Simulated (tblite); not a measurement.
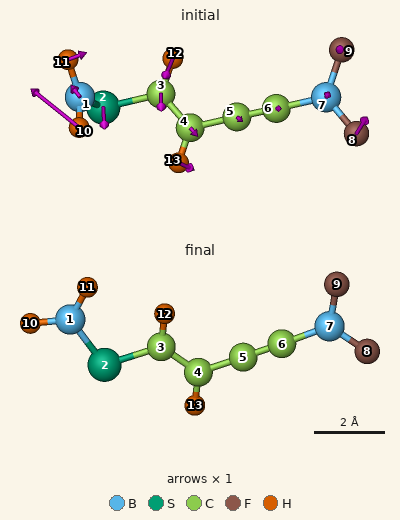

The structure of C$_{4}$H$_{4}$B$_{2}$F$_{2}$S before (top) and after (bottom) a relaxation, at one scale. The purple arrows give the displacements, at their true length.

The picture is a ball-and-stick view, seen face on.

Computed with tblite 0.8.0, GFN2-xTB geometry optimisation, gas phase. 

### What changed between the two?

Over 155 geometry steps the energy falls by 148.1 kJ/mol. The atom that moves furthest after the best rigid fit is H10 (2.16 Å). Largest moves by element: H 2.16 Å, S 1.05 Å, F 0.95 Å, C 0.88 Å, B 0.54 Å. Some distances before and after: B1–S2 1.884 → 1.754 Å, B7–F9 1.444 → 1.321 Å, B7–F8 1.435 → 1.319 Å, C4–C5 1.433 → 1.400 Å. Among the angles between lasting bonds that change: B1–S2–C3 93.3° → 103.6°, F8–B7–F9 120.3° → 114.6°, S2–C3–H12 119.8° → 116.1°. Groups turn about B1–S2 by about 90°, S2–C3 by about 85°.

Cost: the GFN2-xTB geometry optimisation behind this (13 atoms in its input) took 1.7 s on one thread of Arm Neoverse N1, with a peak memory of 0.18 GiB. The host was shared with other jobs, which can slow a run.
